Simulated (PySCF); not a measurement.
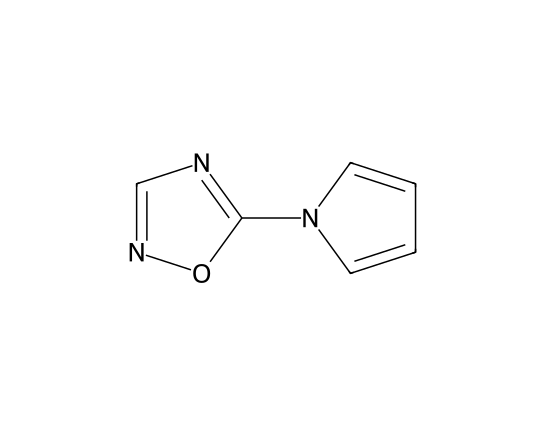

Give its SMILES.

c1ccn(-c2ncno2)c1

Give the formula, hydrogens included.

C6H5N3O.

An optimisation with GFN2-xTB gave a structure of which point group?

Cs. Other conformers may differ.

More results for the same structure follow; atom numbers are the same in all pictures, views and colours differ. The computed structure is the end point of a GFN2-xTB optimisation. No frequency run is at hand to confirm it as a minimum.

## Geometry

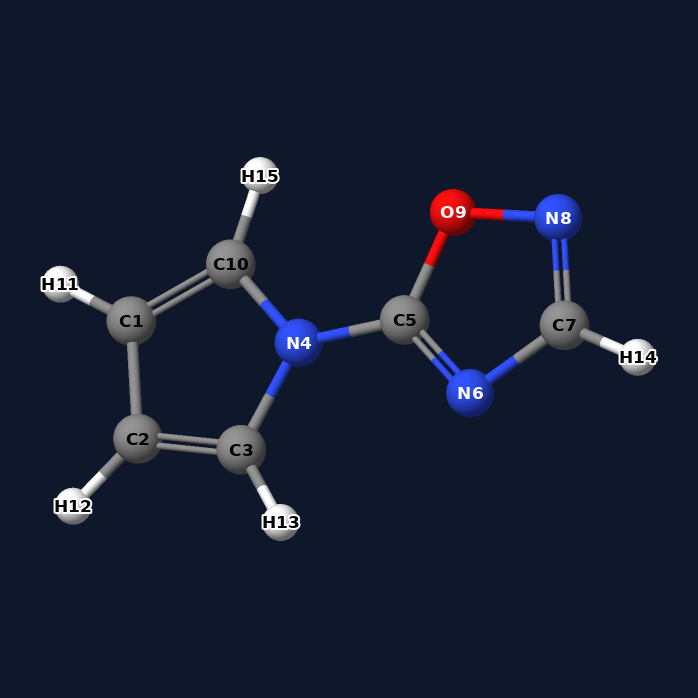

Numbered structure. No frequency run is at hand to confirm it as a minimum.

How are the neighbours of atom 10 arranged?

C10 has 3 neighbours (C1 at 1.36, N4 at 1.38, H15 at 1.07 Å); the arrangement is trigonal planar.

Describe the coordination of atom 6.

N6 has 2 neighbours (C5 at 1.31, C7 at 1.36 Å); the arrangement is bent.

What is the geometry at C7?

C7 has 3 neighbours (N6 at 1.36, N8 at 1.30, H14 at 1.07 Å); the arrangement is trigonal planar.

Describe the coordination of atom 3.

C3 has 3 neighbours (C2 at 1.36, N4 at 1.38, H13 at 1.07 Å); the arrangement is trigonal planar.

Which bond is the longest?

C1–C2, 1.422 Å.

What is the dihedral angle C3–N4–C10–C1?

0° in size, that is syn (eclipsed).

## NMR shielding

The questions are on isotropic NMR shieldings of the C atoms. No frequency run is at hand to confirm it as a minimum. Method: GIAO PBE0/pcSseg-1 NMR shielding, non-relativistic, gas phase (PySCF 2.14.0).

Which C atom is the most shielded (lowest chemical shift)?

C2 (67.0 ppm).

Which C atom is the least shielded (highest chemical shift)?

C5 (11.6 ppm).

How wide is the range of C shifts?

55.4 ppm.

Give the isotropic NMR shieldings of the C atoms atom by atom.

```csv
atom,σ (ppm)
C1,66.2
C2,67.0
C3,61.9
C5,11.6
C7,24.1
C10,64.4
```

## Excitation

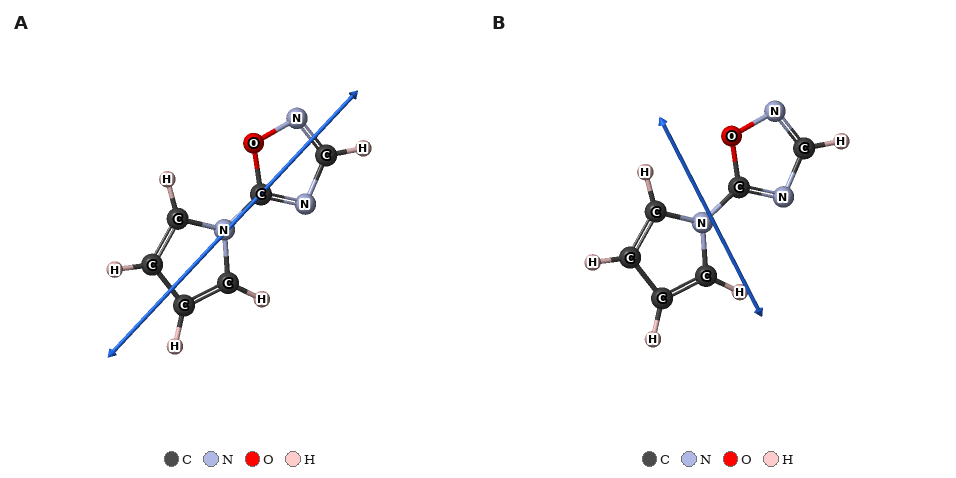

The double arrows show the directions of two transition dipoles from the ground state (lengths mean nothing). No frequency run is at hand to confirm it as a minimum. Level of theory: TDDFT PBE0/def2-SVPD, vertical, gas phase, core orbitals frozen in the response (PySCF 2.14.0).

One belongs to singlet state 1 and one to singlet state 2. Which is which?

A: state 2, 5.38 eV (231 nm), oscillator strength 0.44, mainly HOMO−1 → LUMO (weight 0.94).
B: state 1, 4.82 eV (257 nm), oscillator strength 0.020, mainly HOMO → LUMO (weight 0.98).

## Polarisability

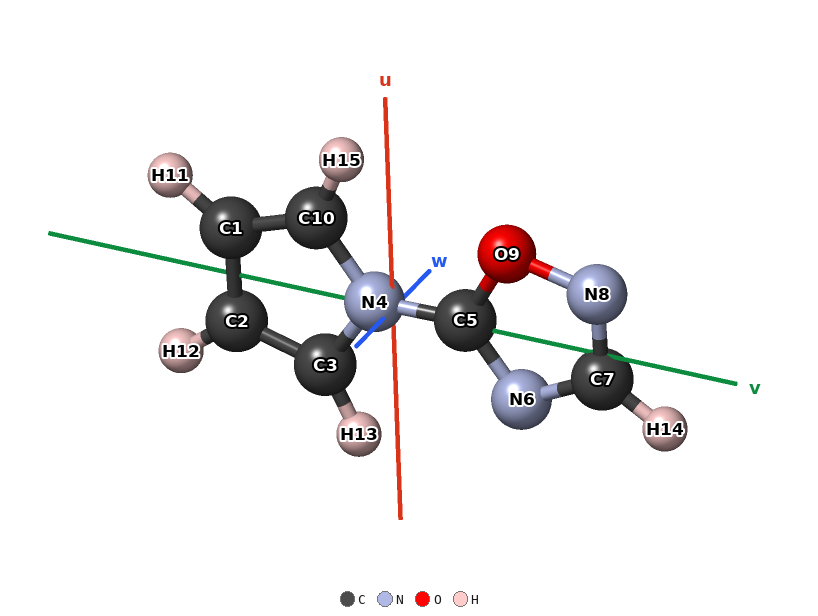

The lines u, v and w are the principal axes of the static dipole polarisability. No frequency run is at hand to confirm it as a minimum. Method: PBE0/def2-SVPD (PySCF 2.14.0).

Along which axis is the molecule most polarisable, and along which least?

Most along v (in the molecular plane, nearly parallel to the N4–C5 bond), least along w (normal to the molecular plane).

Give the three principal values.

u 86.5, v 135.2, w 51.9 bohr³; mean 91.2, anisotropy 72.5 bohr³.

## Ring current

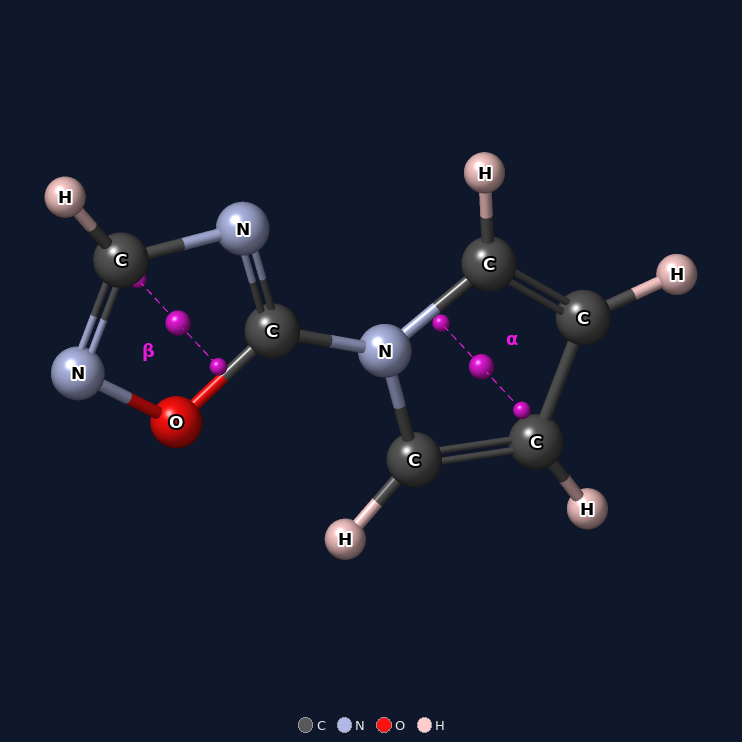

The small points mark where nucleus-independent chemical shifts (NICS) were computed: at the centre of each lettered ring and 1 Å above and below it. No frequency run is at hand to confirm it as a minimum. Method: GIAO PBE0/pcSseg-1 NMR shielding, non-relativistic, gas phase (PySCF 2.14.0).

Give NICS(0), NICS(1) and the out-of-plane component NICS(1)zz for each ring (means of the two sides).

```tsv
ring	members	NICS(0)	NICS(1)	NICS(1)zz
α	C4N	−10.9	−9.2	−23.5
β	C2N2O	−10.0	−9.1	−22.8
```

Values in ppm.

What do the values say about the ring currents?

Ring α: diatropic, as in an aromatic ring. Ring β: diatropic, as in an aromatic ring. NICS is one index among several.

Wall times with 15 atoms in the input: PBE0/pcSseg-1 NMR shielding, 61 s; TDDFT PBE0/def2-SVPD, 81 s. They ran on one thread of Intel Xeon at 2.7 GHz. This isn't a like-for-like benchmark. The hosts were shared, so the times are rough.
